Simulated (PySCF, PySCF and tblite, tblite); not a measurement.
# C₄H₆F₂: telling isomers apart by computed NMR, part 3 of 4

PySCF and tblite. Atoms count from 0. Earlier steps stand in the parts before.

## (14) Shieldings, isomer B, conformer 1: WP04/pcSseg-1 in dimethylsulfoxide

Job settings and geometry (Å):

```
{"job": {"xc": "WP04", "basis": "pcSseg-1", "solvent": "dimethylsulfoxide", "kind": "nmr", "pop": false}, "charge": 0, "multiplicity": 1}
C     -1.961921     0.091890    -0.103896
C     -0.561933    -0.318532     0.184308
F     -0.469429    -1.605997     0.603369
C      0.537214     0.412741     0.093580
C      1.909140    -0.083442     0.420617
F      2.832064     0.471006    -0.434065
H     -2.569939    -0.012809     0.794344
H     -1.993567     1.120738    -0.445606
H     -2.385096    -0.558812    -0.868548
H      0.471379     1.435961    -0.237595
H      1.984428    -1.170553     0.320117
H      2.208858     0.217124     1.433512
```

Standard output:

```text
coarse grid: 10240 points
cycle   1  E = -362.7894451301  dE =  5.861e-01  |g| = 1.019e+00  |ddm| = 3.020e+00
cycle   2  E = -362.6273293055  dE =  1.621e-01  |g| = 1.465e+00  |ddm| = 1.591e+00
cycle   3  E = -362.9430127181  dE = -3.157e-01  |g| = 1.522e-01  |ddm| = 1.052e+00
cycle   4  E = -362.9479586824  dE = -4.946e-03  |g| = 3.575e-02  |ddm| = 1.301e-01
cycle   5  E = -362.9482298534  dE = -2.712e-04  |g| = 1.278e-02  |ddm| = 2.876e-02
cycle   6  E = -362.9482563940  dE = -2.654e-05  |g| = 4.289e-03  |ddm| = 9.609e-03
cycle   7  E = -362.9482595691  dE = -3.175e-06  |g| = 1.233e-03  |ddm| = 2.967e-03
final grid: 100272 points
cycle   8  E = -363.0171852099  dE = -5.305e-05  |g| = 1.047e-02  |ddm| = 2.854e-02
cycle   9  E = -363.0171595742  dE =  2.564e-05  |g| = 1.623e-02  |ddm| = 1.678e-02
cycle  10  E = -363.0172067283  dE = -4.715e-05  |g| = 1.699e-03  |ddm| = 1.060e-02
cycle  11  E = -363.0172073139  dE = -5.856e-07  |g| = 3.670e-04  |ddm| = 1.398e-03
cycle  12  E = -363.0172073369  dE = -2.294e-08  |g| = 2.100e-04  |ddm| = 3.862e-04
cycle  13  E = -363.0172073468  dE = -9.879e-09  |g| = 2.998e-05  |ddm| = 1.492e-04
cycle  14  E = -363.0172073469  dE = -1.639e-10  |g| = 1.209e-05  |ddm| = 2.469e-05
converged SCF energy = -363.0172073469

GIAO shielding tensors (ppm)
atom      isotropic    diamagn.    paramagn.     s11        s22        s33       span
  0 C      153.428     249.925     -96.497    138.891    145.107    176.287     37.396
  1 C        3.494     253.689    -250.196    -88.761     45.370     53.872    142.633
  2 F      281.086     480.902    -199.815    179.014    281.305    382.940    203.926
  3 C       63.002     259.222    -196.220    -31.276     92.035    128.247    159.523
  4 C       90.600     243.358    -152.758     54.950     67.791    149.060     94.110
  5 F      420.803     474.118     -53.316    396.229    413.894    452.285     56.057
  6 H       29.739      28.116       1.624     26.335     27.736     35.147      8.812
  7 H       29.971      30.279      -0.309     26.192     29.147     34.573      8.381
  8 H       29.741      28.636       1.105     26.360     27.800     35.064      8.704
  9 H       26.755      33.595      -6.840     24.529     25.683     30.053      5.524
 10 H       26.379      29.307      -2.928     22.071     26.925     30.141      8.070
 11 H       26.586      27.658      -1.071     22.550     27.440     29.769      7.219
```

Run time: 9.9 s. Hardware: 1 thread of Intel Xeon Platinum 8488C, shared host.

In short: HOMO -8.48 eV, LUMO -1.84 eV; dipole 2.71 D.

## (15) Single-point energy, isomer B, conformer 1: PBE0/def2-SVP in dimethylsulfoxide

The job, as its differences from that of step 14:

```diff
@@ -1,2 +1,2 @@
-{"job": {"xc": "WP04", "basis": "pcSseg-1", "solvent": "dimethylsulfoxide", "kind": "nmr", "pop": false}, "charge": 0, "multiplicity": 1}
+{"job": {"xc": "PBE0", "basis": "def2-SVP", "solvent": "dimethylsulfoxide", "kind": "sp"}, "charge": 0, "multiplicity": 1}
 C     -1.961921     0.091890    -0.103896
```

Standard output:

```text
coarse grid: 10240 points
cycle   1  E = -354.9332980258  dE =  6.170e-01  |g| = 6.284e-01  |ddm| = 3.477e+00
cycle   2  E = -354.8941335908  dE =  3.916e-02  |g| = 8.032e-01  |ddm| = 1.249e+00
cycle   3  E = -355.0020162193  dE = -1.079e-01  |g| = 6.451e-02  |ddm| = 7.490e-01
cycle   4  E = -355.0028663183  dE = -8.501e-04  |g| = 2.319e-02  |ddm| = 7.685e-02
cycle   5  E = -355.0029925416  dE = -1.262e-04  |g| = 6.380e-03  |ddm| = 2.435e-02
cycle   6  E = -355.0029996934  dE = -7.152e-06  |g| = 2.511e-03  |ddm| = 6.970e-03
final grid: 100272 points
cycle   7  E = -355.0525114552  dE = -2.726e-05  |g| = 7.181e-03  |ddm| = 2.514e-02
cycle   8  E = -355.0525047469  dE =  6.708e-06  |g| = 9.489e-03  |ddm| = 1.425e-02
cycle   9  E = -355.0525230879  dE = -1.834e-05  |g| = 8.851e-04  |ddm| = 8.057e-03
cycle  10  E = -355.0525232510  dE = -1.631e-07  |g| = 1.472e-04  |ddm| = 8.695e-04
cycle  11  E = -355.0525232544  dE = -3.370e-09  |g| = 8.898e-05  |ddm| = 1.927e-04
cycle  12  E = -355.0525232560  dE = -1.622e-09  |g| = 1.372e-05  |ddm| = 8.352e-05
cycle  13  E = -355.0525232560  dE = -3.433e-11  |g| = 5.812e-06  |ddm| = 1.806e-05
converged SCF energy = -355.0525232560
```

Wall time 4.2 s (1 thread of Intel Xeon Platinum 8488C, shared host).

This run: HOMO -7.15 eV, LUMO 0.58 eV; dipole 2.53 D.

## (16) Couplings, isomer B, conformer 1: B3LYP/pcJ-1+6-31G*

The job, as its differences from that of step 15:

```diff
@@ -1,2 +1,2 @@
-{"job": {"xc": "PBE0", "basis": "def2-SVP", "solvent": "dimethylsulfoxide", "kind": "sp"}, "charge": 0, "multiplicity": 1}
+{"job": {"xc": "B3LYP", "basis": {"default": "6-31G*", "H": "pcJ-1", "F": "pcJ-1"}, "nuclei": ["H", "F", "P", "Si", "B"], "kind": "j"}, "charge": 0, "multiplicity": 1}
 C     -1.961921     0.091890    -0.103896
```

Standard output:

```text
coarse grid: 10240 points
cycle   1  E = -355.6429547311  dE =  6.256e-01  |g| = 6.725e-01  |ddm| = 2.893e+00
cycle   2  E = -355.5805443378  dE =  6.241e-02  |g| = 9.515e-01  |ddm| = 1.011e+00
cycle   3  E = -355.7189085095  dE = -1.384e-01  |g| = 8.951e-02  |ddm| = 5.997e-01
cycle   4  E = -355.7205020340  dE = -1.594e-03  |g| = 3.606e-02  |ddm| = 1.046e-01
cycle   5  E = -355.7208043733  dE = -3.023e-04  |g| = 1.148e-02  |ddm| = 3.677e-02
cycle   6  E = -355.7208306717  dE = -2.630e-05  |g| = 4.324e-03  |ddm| = 1.200e-02
cycle   7  E = -355.7208349533  dE = -4.282e-06  |g| = 7.236e-04  |ddm| = 3.782e-03
final grid: 100272 points
cycle   8  E = -355.7083153608  dE = -9.334e-05  |g| = 8.040e-03  |ddm| = 1.944e-02
cycle   9  E = -355.7083033006  dE =  1.206e-05  |g| = 1.188e-02  |ddm| = 1.296e-02
cycle  10  E = -355.7083277299  dE = -2.443e-05  |g| = 1.185e-03  |ddm| = 7.821e-03
cycle  11  E = -355.7083279777  dE = -2.478e-07  |g| = 3.064e-04  |ddm| = 1.054e-03
cycle  12  E = -355.7083279921  dE = -1.442e-08  |g| = 1.770e-04  |ddm| = 3.586e-04
cycle  13  E = -355.7083279996  dE = -7.560e-09  |g| = 2.276e-05  |ddm| = 1.588e-04
cycle  14  E = -355.7083279997  dE = -1.049e-10  |g| = 8.689e-06  |ddm| = 2.157e-05
converged SCF energy = -355.7083279997

Indirect spin-spin couplings (Hz)
  i      j    bonds     total        FC       PSO       DSO        SD
  2 F    5 F    4     -0.675     3.103    -2.150    -0.864    -0.764
  2 F    6 H    3     -0.860    -1.317     1.019    -0.320    -0.243
  2 F    7 H    3     44.275    46.597    -0.314    -2.141     0.135
  2 F    8 H    3      1.304     1.009     0.847    -0.292    -0.260
  2 F    9 H    3     30.017    36.325    -4.597    -2.292     0.582
  2 F   10 H    4      3.584     3.264    -0.694     1.313    -0.300
  2 F   11 H    4      5.042     5.758    -0.180    -0.410    -0.126
  5 F    6 H    5      3.454     3.438     0.820    -0.975     0.170
  5 F    8 H    5      6.022     6.107     0.676    -0.745    -0.016
  5 F    9 H    3     16.352    15.283     1.260     0.043    -0.233
  5 F   10 H    2     51.575    45.580    10.582    -1.199    -3.389
  5 F   11 H    2     54.032    48.667    10.247    -1.244    -3.639
  6 H    7 H    2    -14.427   -13.854     2.155    -2.728         -
  6 H    8 H    2    -19.227   -18.792     2.088    -2.523         -
  6 H    9 H    4     -2.766    -2.364     0.715    -1.117         -
  6 H   10 H    5      1.224     1.529     0.763    -1.068         -
  6 H   11 H    5      5.145     5.374     0.447    -0.675         -
  7 H    8 H    2    -14.548   -13.972     2.147    -2.723         -
  7 H    9 H    4      0.971     0.548    -1.131     1.553         -
  7 H   10 H    5     -0.393    -0.013     0.774    -1.154         -
  7 H   11 H    5     -0.171     0.102     0.552    -0.825         -
  8 H    9 H    4     -2.197    -1.784     0.737    -1.150         -
  8 H   10 H    5      1.263     1.494     0.553    -0.784         -
  8 H   11 H    5      3.318     3.703     0.871    -1.256         -
  9 H   10 H    3      8.652     9.608     1.766    -2.722         -
  9 H   11 H    3      2.079     2.432     0.787    -1.140         -
 10 H   11 H    2    -13.286   -12.705     1.485    -2.067         -
```

Run time: 17 s. Hardware: 1 thread of Intel Xeon Platinum 8488C, shared host.

In short: HOMO -6.99 eV, LUMO 0.28 eV; dipole 2.24 D.

## (17) Averages, isomer B: properties at WP04/pcSseg-1 in dimethylsulfoxide

Job settings and geometry (Å):

```
{"job": {"study": "conf", "smiles": "C/C(F)=C/CF", "search": {"seed": 8478, "n_embed": 60, "ff_keep": 14, "window": 2.5, "nmax": 6, "temps": [250, 298.15, 350], "t_ref": 298.15, "order": 0.0005}, "level": {"nmr": {"xc": "WP04", "basis": "pcSseg-1", "solvent": "dimethylsulfoxide"}, "sp": {"xc": "PBE0", "basis": "def2-SVP", "solvent": "dimethylsulfoxide"}, "j": {"xc": "B3LYP", "basis": {"default": "6-31G*", "H": "pcJ-1", "F": "pcJ-1"}, "nuclei": ["H", "F", "P", "Si", "B"]}}, "kind": "conf"}, "charge": 0, "multiplicity": 1}
C     -1.961921     0.091890    -0.103896
C     -0.561933    -0.318532     0.184308
F     -0.469429    -1.605997     0.603369
C      0.537214     0.412741     0.093580
C      1.909140    -0.083442     0.420617
F      2.832064     0.471006    -0.434065
H     -2.569939    -0.012809     0.794344
H     -1.993567     1.120738    -0.445606
H     -2.385096    -0.558812    -0.868548
H      0.471379     1.435961    -0.237595
H      1.984428    -1.170553     0.320117
H      2.208858     0.217124     1.433512
```

Standard output:

```text
conformer  sym    E(xTB)   E(DFT)   G(298.15 K)  weight  dipole/D
    1     C1      0.000    0.000    0.000   1.0000    2.534

mean shielding (ppm) by class
class atoms           250 K   298.15 K      350 K
  0 C  0            153.428    153.428    153.428
  1 C  1              3.494      3.494      3.494
  2 F  2            281.087    281.087    281.087
  3 C  3             63.002     63.002     63.002
  4 C  4               90.6       90.6       90.6
  5 F  5            420.803    420.803    420.803
  6 H  6,7,8         29.817     29.817     29.817
  7 H  9             26.755     26.755     26.755
  8 H  10,11         26.483     26.483     26.483
```

Wall time 32 s (1 thread of Intel Xeon Platinum 8488C, shared host). This counts the runs that the step sums up.

The search (ETKDG and KDG, MMFF94s, GFN2-xTB) embedded 60 structures, kept 2 distinct ones after the force field and 2 after xTB; 1 was carried on (window 2.5 kcal/mol at the search's own energies). Energies: PBE0/def2-SVP in dimethylsulfoxide with D3(BJ).

The conformers at 298 K:

| no. | group | mirror pair | ΔE xTB | ΔE DFT | ΔG | weight (%) | μ (D) | C1–C3–C4–F5 (°) | A, B, C (GHz) |
| --- | --- | --- | --- | --- | --- | --- | --- | --- | --- |
| 1 | C1 | yes | 0.00 | 0.00 | 0.00 | 100.0 | 2.53 | 144 | 8.27, 1.81, 1.55 |

Energies in kcal/mol. ΔG holds xTB vibrations and rotation, symmetry numbers and mirror pairs.

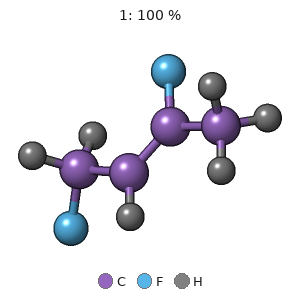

The one conformer.

Shifts against references run at the same level (13C TMS 175.9, 1H TMS 31.98 ppm of shielding), by class of atoms, at 298 K:

| atoms | environment | average |
| --- | --- | --- |
| C1 | fully substituted alkene carbon | 172.4 |
| C3 | alkene CH | 112.9 |
| C4 | allylic sp3 CH2 bonded to F | 85.3 |
| C0 | allylic methyl carbon | 22.5 |
| H10, H11 | hydrogen on an allylic sp3 CH2 bonded to F | 5.49 |
| H9 | hydrogen on an alkene CH | 5.22 |
| H6, H7, H8 | hydrogen on an allylic methyl carbon | 2.16 |
| F2 | vinylic fluorine | 281.1 (σ) |
| F5 | fluorine on an sp3 carbon | 420.8 (σ) |

Couplings (Hz, B3LYP/pcJ-1+6-31G*; one pair named for each class), from conformers that hold 100 % of the weight:

| pair | bonds | average |
| --- | --- | --- |
| F5–H10 | 2 | 52.8 |
| H6–H7 | 2 | -16.1 |
| H10–H11 | 2 | -13.3 |
| F2–H9 | 3 | 30.0 |
| F5–H9 | 3 | 16.4 |
| F2–H6 | 3 | 14.9 |
| H9–H10 | 3 | 5.4 |
| F2–H10 | 4 | 4.3 |
| H6–H9 | 4 | -1.3 |
| F2–F5 | 4 | -0.7 |

Effective distances for nuclear Overhauser effects, ⟨r⁻⁶⟩^(−1/6) over all pairs of two classes (Å): H9···H10 2.84; H6···H9 2.89.

## (18) Shieldings, isomer B, conformer 1: B97-2/pcSseg-1 in dimethylsulfoxide

The job, as its differences from that of step 16:

```diff
@@ -1,2 +1,2 @@
-{"job": {"xc": "B3LYP", "basis": {"default": "6-31G*", "H": "pcJ-1", "F": "pcJ-1"}, "nuclei": ["H", "F", "P", "Si", "B"], "kind": "j"}, "charge": 0, "multiplicity": 1}
+{"job": {"xc": "B97-2", "basis": "pcSseg-1", "solvent": "dimethylsulfoxide", "kind": "nmr", "pop": false}, "charge": 0, "multiplicity": 1}
 C     -1.961921     0.091890    -0.103896
```

Standard output:

```text
coarse grid: 10240 points
cycle   1  E = -355.4431361196  dE =  6.340e-01  |g| = 6.576e-01  |ddm| = 2.941e+00
cycle   2  E = -355.3937756876  dE =  4.936e-02  |g| = 8.861e-01  |ddm| = 9.955e-01
cycle   3  E = -355.5134315722  dE = -1.197e-01  |g| = 7.211e-02  |ddm| = 6.112e-01
cycle   4  E = -355.5144719808  dE = -1.040e-03  |g| = 2.531e-02  |ddm| = 7.020e-02
cycle   5  E = -355.5146162159  dE = -1.442e-04  |g| = 6.628e-03  |ddm| = 2.105e-02
cycle   6  E = -355.5146229940  dE = -6.778e-06  |g| = 2.708e-03  |ddm| = 5.491e-03
final grid: 100272 points
cycle   7  E = -355.5528795597  dE = -5.086e-05  |g| = 1.053e-02  |ddm| = 2.898e-02
cycle   8  E = -355.5528600969  dE =  1.946e-05  |g| = 1.512e-02  |ddm| = 1.587e-02
cycle   9  E = -355.5528950278  dE = -3.493e-05  |g| = 9.130e-04  |ddm| = 1.041e-02
cycle  10  E = -355.5528952111  dE = -1.833e-07  |g| = 2.867e-04  |ddm| = 8.613e-04
cycle  11  E = -355.5528952259  dE = -1.477e-08  |g| = 9.093e-05  |ddm| = 2.510e-04
cycle  12  E = -355.5528952279  dE = -1.966e-09  |g| = 1.399e-05  |ddm| = 6.986e-05
cycle  13  E = -355.5528952279  dE = -2.785e-11  |g| = 6.109e-06  |ddm| = 1.179e-05
converged SCF energy = -355.5528952279

GIAO shielding tensors (ppm)
atom      isotropic    diamagn.    paramagn.     s11        s22        s33       span
  0 C      165.567     249.235     -83.669    150.235    157.615    188.850     38.615
  1 C       19.735     252.042    -232.306    -72.398     62.271     69.334    141.732
  2 F      276.489     477.616    -201.127    170.545    267.022    391.900    221.355
  3 C       77.707     258.440    -180.733    -13.390    108.937    137.575    150.965
  4 C      105.153     242.028    -136.875     70.963     82.296    162.202     91.239
  5 F      428.541     471.221     -42.680    406.857    414.392    464.373     57.516
  6 H       29.547      27.979       1.569     25.901     27.371     35.370      9.469
  7 H       29.768      29.736       0.032     25.754     28.877     34.675      8.921
  8 H       29.557      28.368       1.189     25.940     27.436     35.294      9.354
  9 H       26.498      32.947      -6.448     24.233     25.633     29.628      5.395
 10 H       26.073      28.830      -2.757     21.591     26.678     29.951      8.360
 11 H       26.297      27.564      -1.267     21.953     27.273     29.666      7.713
```

It took 9.5 s on 1 thread of Intel Xeon Platinum 8488C, shared host.

Key values: HOMO -7.01 eV, LUMO 0.37 eV; dipole 2.62 D.

## (19) Single-point energy, isomer B, conformer 1: PBE0/6-31+G* in dimethylsulfoxide

The job, as its differences from that of step 18:

```diff
@@ -1,2 +1,2 @@
-{"job": {"xc": "B97-2", "basis": "pcSseg-1", "solvent": "dimethylsulfoxide", "kind": "nmr", "pop": false}, "charge": 0, "multiplicity": 1}
+{"job": {"xc": "PBE0", "basis": "6-31+G*", "solvent": "dimethylsulfoxide", "kind": "sp"}, "charge": 0, "multiplicity": 1}
 C     -1.961921     0.091890    -0.103896
```

Standard output:

```text
coarse grid: 10240 points
cycle   1  E = -355.2981551483  dE =  6.646e-01  |g| = 5.536e-01  |ddm| = 3.499e+00
cycle   2  E = -355.2643767690  dE =  3.378e-02  |g| = 7.303e-01  |ddm| = 1.335e+00
cycle   3  E = -355.3550995121  dE = -9.072e-02  |g| = 6.837e-02  |ddm| = 9.039e-01
cycle   4  E = -355.3560382168  dE = -9.387e-04  |g| = 2.176e-02  |ddm| = 1.267e-01
cycle   5  E = -355.3561537954  dE = -1.156e-04  |g| = 3.585e-03  |ddm| = 3.655e-02
cycle   6  E = -355.3561561034  dE = -2.308e-06  |g| = 1.849e-03  |ddm| = 5.463e-03
final grid: 100272 points
cycle   7  E = -355.3338518772  dE = -2.698e-05  |g| = 8.682e-03  |ddm| = 6.050e-02
cycle   8  E = -355.3338414959  dE =  1.038e-05  |g| = 1.191e-02  |ddm| = 2.077e-02
cycle   9  E = -355.3338681177  dE = -2.662e-05  |g| = 1.123e-03  |ddm| = 1.092e-02
cycle  10  E = -355.3338683729  dE = -2.552e-07  |g| = 1.178e-04  |ddm| = 1.744e-03
cycle  11  E = -355.3338683750  dE = -2.094e-09  |g| = 5.471e-05  |ddm| = 2.662e-04
cycle  12  E = -355.3338683757  dE = -6.427e-10  |g| = 1.739e-05  |ddm| = 1.052e-04
converged SCF energy = -355.3338683757
```

It took 4.3 s on 1 thread of Intel Xeon Platinum 8488C, shared host.

In short: HOMO -7.25 eV, LUMO 0.29 eV; dipole 2.74 D.

## (20) Boltzmann average, isomer B: properties at B97-2/pcSseg-1 in dimethylsulfoxide

Job settings and geometry (Å):

```
{"job": {"study": "conf", "smiles": "C/C(F)=C/CF", "search": {"seed": 8478, "n_embed": 60, "ff_keep": 14, "window": 2.5, "nmax": 6, "temps": [250, 298.15, 350], "t_ref": 298.15, "order": 0.0005}, "level": {"nmr": {"xc": "B97-2", "basis": "pcSseg-1", "solvent": "dimethylsulfoxide"}, "sp": {"xc": "PBE0", "basis": "6-31+G*", "solvent": "dimethylsulfoxide"}, "change": "B97-2/pcSseg-1; solvent dimethylsulfoxide; energies PBE0/6-31+G*"}, "kind": "conf"}, "charge": 0, "multiplicity": 1}
C     -1.961921     0.091890    -0.103896
C     -0.561933    -0.318532     0.184308
F     -0.469429    -1.605997     0.603369
C      0.537214     0.412741     0.093580
C      1.909140    -0.083442     0.420617
F      2.832064     0.471006    -0.434065
H     -2.569939    -0.012809     0.794344
H     -1.993567     1.120738    -0.445606
H     -2.385096    -0.558812    -0.868548
H      0.471379     1.435961    -0.237595
H      1.984428    -1.170553     0.320117
H      2.208858     0.217124     1.433512
```

Standard output:

```text
conformer  sym    E(xTB)   E(DFT)   G(298.15 K)  weight  dipole/D
    1     C1      0.000    0.000    0.000   1.0000    2.741

mean shielding (ppm) by class
class atoms           250 K   298.15 K      350 K
  0 C  0            165.567    165.567    165.567
  1 C  1             19.735     19.735     19.735
  2 F  2            276.489    276.489    276.489
  3 C  3             77.707     77.707     77.707
  4 C  4            105.153    105.153    105.153
  5 F  5            428.541    428.541    428.541
  6 H  6,7,8         29.624     29.624     29.624
  7 H  9             26.498     26.498     26.498
  8 H  10,11         26.185     26.185     26.185
```

It took 14 s on 1 thread of Intel Xeon Platinum 8488C, shared host. This counts the runs that the step sums up.

Against the first level, at 298 K (shieldings, ppm; largest changes first):

| atoms | WP04/pcSseg-1 in dimethylsulfoxide | B97-2/pcSseg-1 in dimethylsulfoxide | change |
| --- | --- | --- | --- |
| C1 | 3.5 | 19.7 | +16.2 |
| C3 | 63.0 | 77.7 | +14.7 |
| C4 | 90.6 | 105.2 | +14.6 |
| C0 | 153.4 | 165.6 | +12.1 |
| F5 | 420.8 | 428.5 | +7.7 |
| F2 | 281.1 | 276.5 | -4.6 |
| H10, H11 | 26.48 | 26.18 | -0.30 |
| H9 | 26.75 | 26.50 | -0.26 |
| H6, H7, H8 | 29.82 | 29.62 | -0.19 |

Weights: from PBE0/def2-SVP in dimethylsulfoxide energies 1: 100 %; from PBE0/6-31+G* in dimethylsulfoxide energies 1: 100 % (with a dispersion term where the level has one and the same thermal terms, so they don't follow from the SCF energies alone). Times: 32 s and 14 s.

## (21) Shieldings, isomer B, conformer 1: CAM-B3LYP/pcSseg-1 in tetrahydrofuran

Job settings and geometry (Å):

```
{"job": {"xc": "CAM-B3LYP", "basis": "pcSseg-1", "solvent": "tetrahydrofuran", "kind": "nmr", "pop": false}, "charge": 0, "multiplicity": 1}
C     -1.965135     0.085603    -0.104534
C     -0.556308    -0.306226     0.181754
F     -0.459819    -1.580431     0.596291
C      0.541646     0.426965     0.095493
C      1.908910    -0.090526     0.426316
F      2.817318     0.458711    -0.439880
H     -2.569962    -0.022955     0.797065
H     -2.015082     1.116344    -0.450022
H     -2.379385    -0.572211    -0.869889
H      0.487704     1.456194    -0.234138
H      1.972360    -1.179527     0.324778
H      2.218951     0.207373     1.436903
```

Standard output:

```text
coarse grid: 10240 points
cycle   1  E = -355.4045782581  dE =  7.837e-01  |g| = 6.661e-01  |ddm| = 2.906e+00
cycle   2  E = -355.3920515900  dE =  1.253e-02  |g| = 7.847e-01  |ddm| = 8.713e-01
cycle   3  E = -355.4794431384  dE = -8.739e-02  |g| = 4.960e-02  |ddm| = 4.773e-01
cycle   4  E = -355.4798316937  dE = -3.886e-04  |g| = 2.295e-02  |ddm| = 4.320e-02
cycle   5  E = -355.4799388356  dE = -1.071e-04  |g| = 7.337e-03  |ddm| = 2.145e-02
cycle   6  E = -355.4799485225  dE = -9.687e-06  |g| = 2.068e-03  |ddm| = 6.498e-03
final grid: 100272 points
cycle   7  E = -355.5360021713  dE = -2.549e-05  |g| = 5.249e-03  |ddm| = 1.336e-02
cycle   8  E = -355.5360006149  dE =  1.556e-06  |g| = 6.379e-03  |ddm| = 7.379e-03
cycle   9  E = -355.5360069438  dE = -6.329e-06  |g| = 4.064e-04  |ddm| = 3.886e-03
cycle  10  E = -355.5360069728  dE = -2.896e-08  |g| = 1.250e-04  |ddm| = 3.739e-04
cycle  11  E = -355.5360069763  dE = -3.533e-09  |g| = 2.149e-05  |ddm| = 1.062e-04
cycle  12  E = -355.5360069764  dE = -1.008e-10  |g| = 8.732e-06  |ddm| = 2.352e-05
converged SCF energy = -355.5360069764

GIAO shielding tensors (ppm)
atom      isotropic    diamagn.    paramagn.     s11        s22        s33       span
  0 C      164.526     248.200     -83.673    148.034    157.096    188.449     40.414
  1 C       13.020     251.471    -238.451    -89.118     58.822     69.356    158.474
  2 F      281.880     477.894    -196.014    182.304    265.694    397.641    215.337
  3 C       71.219     258.050    -186.831    -25.635    105.334    133.958    159.593
  4 C      102.586     241.431    -138.846     68.453     77.415    161.889     93.436
  5 F      433.122     471.586     -38.464    409.385    417.793    472.187     62.801
  6 H       29.514      27.884       1.631     25.855     27.363     35.324      9.469
  7 H       29.713      29.580       0.133     25.691     28.781     34.667      8.976
  8 H       29.519      28.274       1.246     25.894     27.426     35.237      9.343
  9 H       26.398      32.688      -6.290     24.144     25.556     29.493      5.349
 10 H       25.974      28.825      -2.850     21.564     26.472     29.886      8.322
 11 H       26.296      27.632      -1.337     22.052     27.185     29.649      7.597
```

It took 11 s on 1 thread of Intel Xeon Platinum 8488C, shared host.

In short: HOMO -8.58 eV, LUMO 1.65 eV; dipole 2.55 D.

(Part 3 of 4 ends here.)
